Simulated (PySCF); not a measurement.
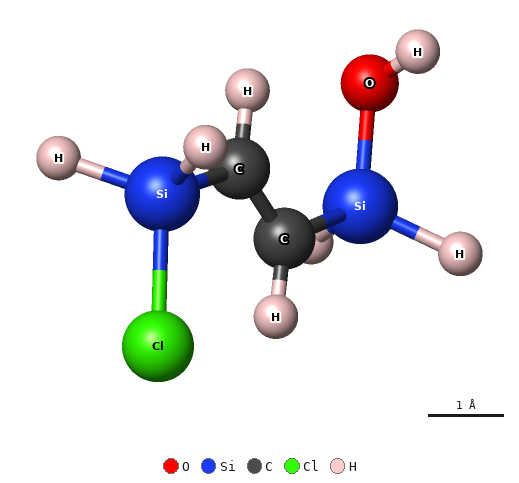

The input geometry (ball-and-stick view, seen at a tilt). Bond lengths as drawn: Cl–Si 2.07 Å, C–C 1.34 Å, C–H 1.10 Å, C–Si 1.86 to 1.87 Å, H–O 0.96 Å, H–Si 1.49 to 1.50 Å and O–Si 1.67 Å.

# Core-level calculation, with input and output: C2H7ClOSi2

The run: core-level calculation of C2H7ClOSi2. Method and program: delta-SCF UKS PBE0, pcX-2 on the ionised atom, pcseg-1 elsewhere, spin-free X2C (PySCF 2.14.0).

Figures and captions count atoms from 1; the log counts them from 0 in places.

## Input
```
{"job": {"kind": "xps", "xc": "PBE0"}, "charge": 0, "multiplicity": 1}
O     -2.539475    -0.535052     0.842820
Si    -2.035825     0.505151    -0.360821
C     -0.170485     0.457090    -0.501322
C      0.570409    -0.405860     0.214608
Si     2.428937    -0.522055     0.133782
Cl     3.118040     0.868122    -1.240542
H     -2.462343    -0.213865     1.745415
H     -2.669765     0.034874    -1.623271
H     -2.468814     1.911738    -0.082159
H      0.345427     1.147323    -1.185297
H      0.048606    -1.100340     0.891405
H      3.050277    -0.215701     1.454409
H      2.871382    -1.875614    -0.306208
```

The first line tells a small driver script what to run in PySCF; the rest is the geometry in Å.

Machine: 1 CPU thread, shared host.

Command:
```bash
OMP_NUM_THREADS=1 python <driver script> task.json out
```

## Log
```
ground state, core basis on atom 0 (O), 162 functions
  cycle   1  E = -1196.62319860  |g| = 7.67e-01
  cycle   2  E = -1196.46132503  |g| = 1.20e+00
  cycle   3  E = -1196.73447340  |g| = 1.02e-01
  cycle   4  E = -1196.73640616  |g| = 4.31e-02
  cycle   5  E = -1196.73690345  |g| = 1.26e-02
  cycle   6  E = -1196.73693716  |g| = 4.70e-03
  cycle   7  E = -1196.73694214  |g| = 8.77e-04
  cycle   8  E = -1196.73694251  |g| = 3.06e-04
  E(ground) = -1196.73698970 Eh
hole in O 1s of atom 0
  cycle   1  E = -1176.15495130  |g| = 2.23e+00
  cycle   2  E = -1174.20053629  |g| = 2.39e+00
[... 104 cycles left out ...]
  cycle   8  E = -1093.05665093  |g| = 5.81e-04
  cycle   9  E = -1093.05665242  |g| = 1.61e-04
  E(ion) = -1093.05668856 Eh   <S^2> = 0.7512   hole on atom = 1.000   binding energy = 2825.477 eV
hole in Cl 2p of atom 5
  cycle   1  E = -1188.85824815  |g| = 1.66e+00
  cycle   2  E = -1189.06001992  |g| = 1.06e+00
  cycle   3  E = -1189.31532322  |g| = 1.01e-01
  cycle   4  E = -1189.31589670  |g| = 9.84e-02
  cycle   5  E = -1189.32103698  |g| = 2.28e-02
  cycle   6  E = -1189.32128863  |g| = 5.46e-03
  cycle   7  E = -1189.32130540  |g| = 8.20e-04
  cycle   8  E = -1189.32130581  |g| = 2.97e-04
  E(ion) = -1189.32128744 Eh   <S^2> = 0.7523   hole on atom = 1.001   binding energy = 205.983 eV
  2p3/2 = 205.343 eV   2p1/2 = 206.989 eV
```

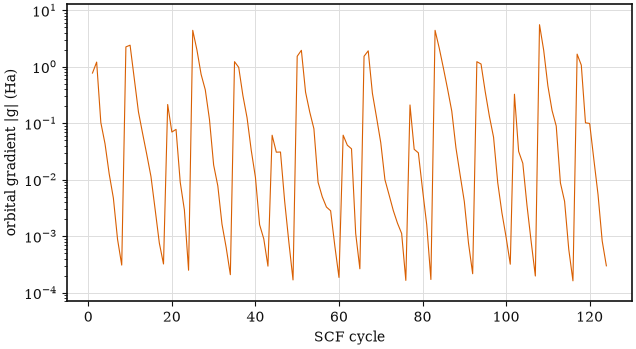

Convergence of the self-consistent field: orbital gradient |g| against the SCF cycle. All cycles printed in the log are drawn one after another.

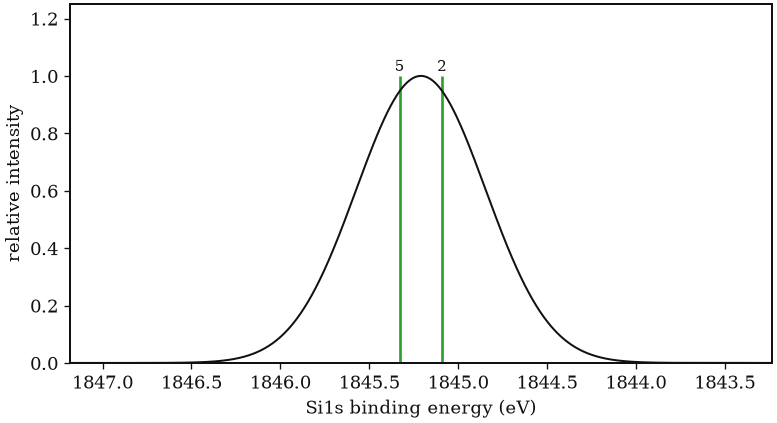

Si1s binding energies by ΔSCF of the atoms computed, labelled by atom number, with a Gaussian envelope of 0.8 eV full width. They run from 1845.09 eV (atom 2) to 1845.33 eV (atom 5).

## Key numbers

```csv
quantity,value
outcome,converged
wall time,2.4 min
peak memory,0.85 GiB
```

Hardware used: one thread of Arm Neoverse N1. The machine was shared with other jobs.
